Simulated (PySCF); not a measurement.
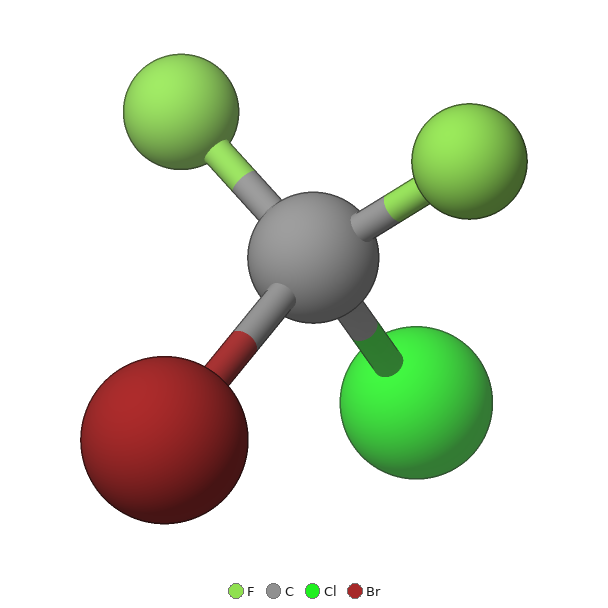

Ball-and-stick drawing of a structure.

The computed structure is the end point of a PBE0-D3(BJ)/def2-SVP optimisation. No frequency run is at hand to confirm it as a minimum.

**Which formula does it have?**

CBrClF₂, 5 atoms: 1 carbon, 1 bromine, 1 chlorine and 2 fluorine.

**Give the symmetry (Schoenflies symbol).**

Cs.

**Write the SMILES.**

FC(F)(Cl)Br

Timing: the PBE0-D3(BJ)/def2-SVP geometry optimisation behind this (5 atoms in its input) took 18 s on one thread of Arm Neoverse V2, with a peak memory of 0.38 GiB. The host was shared with other jobs.
